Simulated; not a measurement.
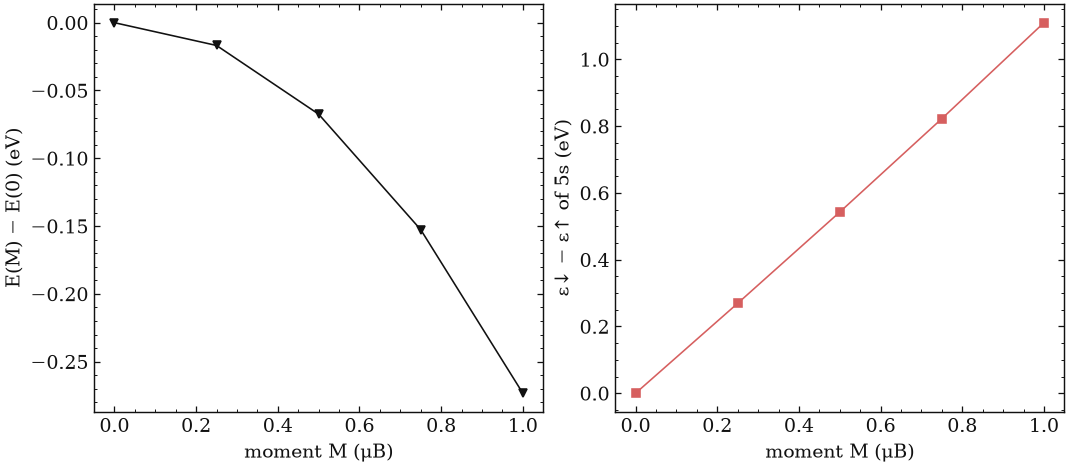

For Sn³⁺ in [Kr] 4d10 5s1, the spin moment of the 5s shell is fixed at a series of values. All numbers are computed, not measured: scalar-relativistic Kohn-Sham, LDA (Slater exchange, Perdew-Wang correlation), spin-polarised, spherical densities, point nucleus (the in-house radial solver). The plot shows the energy and the exchange splitting.

Describe both curves.

Answer. The energy falls with the moment, to −0.273 eV at M = 1 μB, the largest moment run; with one electron or hole in the shell the exact energy would hardly depend on M, so most of the fall is the functional's fractional-spin error. A fit E = −I M²/4 gives an exchange integral I of about 1.1 eV, and the exchange splitting grows nearly in proportion to M, to 1.11 eV (1.1 eV per μB).

Time and hardware: 5 timed runs behind this needed 0.28 to 0.29 s of wall time each (median 0.28 s), on one thread (processor not recorded).
